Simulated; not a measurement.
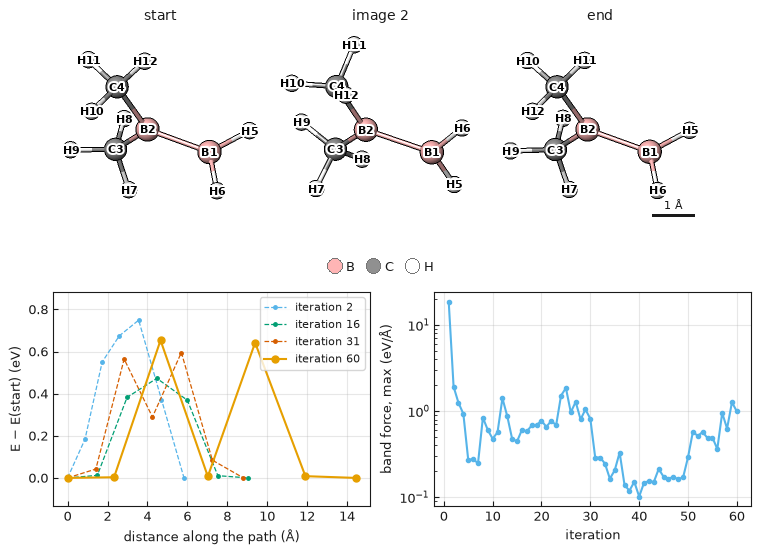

A search for the minimum-energy path of C₂H₈B₂ by the nudged elastic band. Images are numbered from 0 (start) to 6 (end). The plot follows the band through its iterations. A ball-and-stick model, seen from a free direction.

Computed with RKS r2SCAN-D4/STO-3G. Set-up: 5 movable images; climbing image; force threshold 0.05 eV/Å; iteration limit 60; starting path through a guess of the saddle point.

Question: Did the band converge, and can the barrier be trusted?

Answer: The result isn't final. The band hadn't converged when the run stopped after 60 iterations. The largest component of the band force went from 19 to 0.99 eV/Å. The barrier read from it is provisional, though the highest image hardly moved in the last two iterations. The first iteration put the highest image at 6.40 eV. The barrier is about 0.65 eV in both directions, with image 2 at the top; the ends have the same energy. The profile has 2 maxima (images 2, 4) with a dip at image 3 (+0.01 eV), which on an unconverged band is provisional.

Limits of the set-up: STO-3G is a minimal basis, so the numbers are rough.

The run took of the order of 8 core-minutes on a shared host.
